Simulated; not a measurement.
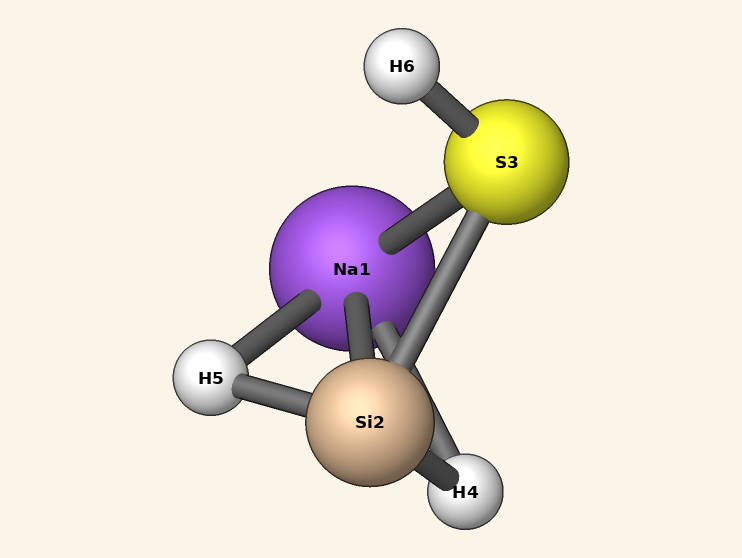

The questions are on Mulliken charges. The geometry was computed by an optimisation with PBE0-D4/def2-TZVP. No frequency run is at hand to confirm it as a minimum. Level of theory: RKS PBE0-D4/def2-TZVP.

List the Mulliken charges.

| atom | value (e) |
| --- | --- |
| Na1 | 0.54 |
| Si2 | −0.15 |
| S3 | −0.42 |
| H4 | −0.05 |
| H5 | −0.07 |
| H6 | 0.16 |

Mulliken values depend strongly on the basis set and can even reverse the polarity of a bond.

The PBE0-D4/def2-TZVP run behind this (6 atoms in its input) took 17 s on 2 threads of Arm Neoverse V2. The host was shared, so the time is rough. The program was a development build.
